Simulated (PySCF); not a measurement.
**GeH$_{3}$SF: geometry relaxation**

GeH$_{3}$SF, computed with PBE0-D3(BJ)/def2-SVP geometry optimisation, gas phase (PySCF 2.14.0).

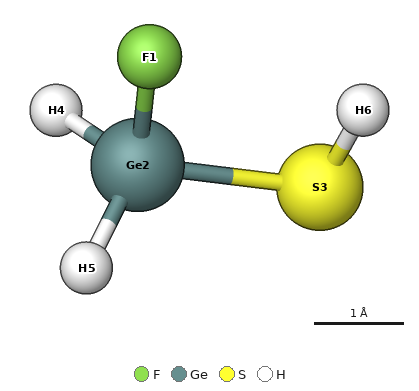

Fig. 1: The starting structure (ball-and-stick view, seen at a tilt; atoms are numbered from 1 in the order of the input). Sticks mark near contacts.

## Input
```
{"job": {"xc": "PBE0", "basis": "def2-SVP", "d3": "d3bj", "grid": 1, "shake": 0.01, "kind": "geom"}, "charge": 0, "multiplicity": 1}
F     -0.757520     1.241960     0.664180
Ge    -0.474390    -0.309750    -0.061620
S      1.673720    -0.314700    -0.472720
H     -1.323400    -0.279890    -1.282450
H     -0.941560    -1.251940     1.013320
H      1.847320     0.884320     0.094630
```

The first line tells a small driver script what to run in PySCF; the rest is the geometry in Å.

Command:
```bash
OMP_NUM_THREADS=1 python <driver script> task.json out
```

## Output
```
step   0  E = -2575.92784294  max force = 0.016630
step   1  E = -2575.93004899  max force = 0.008578
step   2  E = -2575.93081917  max force = 0.000792
step   3  E = -2575.93083118  max force = 0.000223
optimisation converged
```

## Trajectory as extended XYZ (Å, eV, eV/Å), 4 frames, from step=0 to step=3
```
6
Properties=species:S:1:pos:R:3:forces:R:3 step=0 energy=-70094.56689
F    -0.7575    1.2420    0.6642    0.0323   0.4230   0.1505
Ge   -0.4744   -0.3098   -0.0616   -0.0282   0.6058   0.5656
S     1.6737   -0.3147   -0.4727    0.5384  -0.5317  -0.3450
H    -1.3234   -0.2799   -1.2825   -0.4213  -0.2096  -0.8552
H    -0.9416   -1.2519    1.0133   -0.0369  -0.6110   0.2886
H     1.8473    0.8843    0.0946   -0.0843   0.3235   0.1954
6
Properties=species:S:1:pos:R:3:forces:R:3 step=1 energy=-70094.62692
F    -0.7440    1.3098    0.5979    0.0171  -0.4411  -0.1906
Ge   -0.5347   -0.2741   -0.1350   -0.1380  -0.0806  -0.1155
S     1.6456   -0.4244   -0.5729   -0.1193   0.1840   0.0954
H    -1.3670   -0.3273   -1.4567    0.1847   0.0977   0.4188
H    -0.9650   -1.3548    0.8980    0.0166   0.3309  -0.1617
H     1.8429    0.7635    0.0500    0.0389  -0.0909  -0.0464
6
Properties=species:S:1:pos:R:3:forces:R:3 step=2 energy=-70094.64788
F    -0.7474    1.2751    0.5827   -0.0081   0.0264   0.0105
Ge   -0.5289   -0.2926   -0.1453    0.0396  -0.0130  -0.0312
S     1.6503   -0.4143   -0.5723   -0.0407   0.0043  -0.0047
H    -1.3678   -0.3155   -1.4317    0.0188  -0.0014   0.0008
H    -0.9803   -1.3272    0.8944   -0.0015  -0.0037   0.0176
H     1.8519    0.7672    0.0534   -0.0080  -0.0127   0.0069
6
Properties=species:S:1:pos:R:3:forces:R:3 step=3 energy=-70094.64821
F    -0.7474    1.2773    0.5810   -0.0030   0.0067   0.0010
Ge   -0.5282   -0.2917   -0.1459    0.0108  -0.0082  -0.0033
S     1.6480   -0.4148   -0.5746   -0.0113   0.0026  -0.0098
H    -1.3640   -0.3157   -1.4332    0.0033  -0.0030  -0.0068
H    -0.9793   -1.3252    0.8961   -0.0021   0.0065   0.0075
H     1.8488    0.7628    0.0580    0.0024  -0.0045   0.0115
```

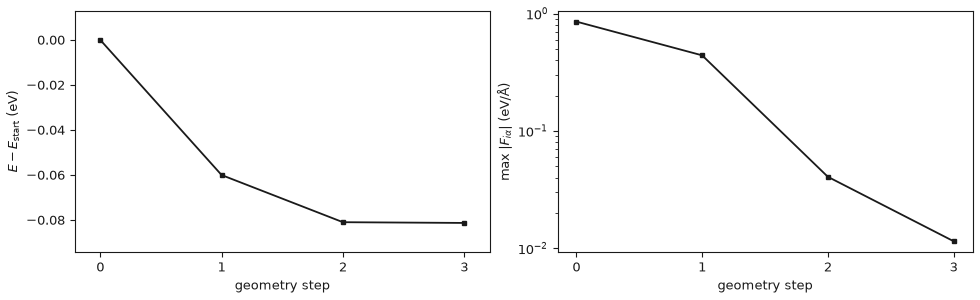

Fig. 2: Progress of the relaxation, step by step (steps are counted from 0).

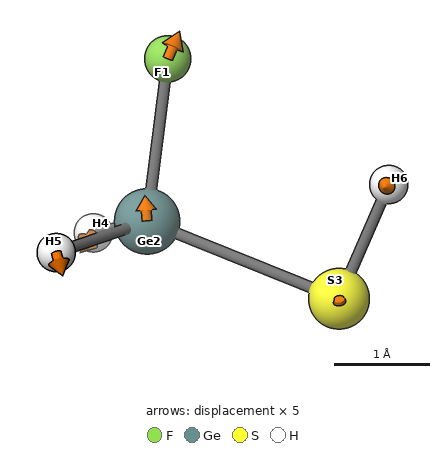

Fig. 3: The starting structure with the displacements as orange arrows, magnified 5 times (ball-and-stick view, seen at a tilt). The two geometries are laid on each other by the best rigid fit. The atom that moves furthest after the best rigid fit is F1 (0.066 Å). By element the largest moves are F 0.066 Å, H 0.061 Å, Ge 0.057 Å, S 0.022 Å. Distances before and after: Ge2–H4 1.487 → 1.535 Å, Ge2–S3 2.187 → 2.221 Å, Ge2–H5 1.504 → 1.535 Å, S3–H6 1.338 → 1.352 Å. Among the angles that change: F1–Ge2–H5 102.1° → 106.6°, F1–Ge2–H4 103.4° → 107.2°, S3–Ge2–H5 116.0° → 112.4°. After 3 geometry steps the energy has fallen by 0.081 eV. The largest force component goes from 0.86 to 0.011 eV/Å. (Atoms are counted from 1 in the order of the input.)

## Results in brief

| quantity | value |
| --- | --- |
| outcome | converged |
| total energy | −2575.930831 hartree |
| dipole moment | 1.10 D |
| point group | C1 |
| hardware | 1 CPU thread, shared host |
| wall time | 8.5 s |
| peak memory | 0.33 GiB |

Hardware: one thread of Arm Neoverse V1. The machine was shared with other jobs.
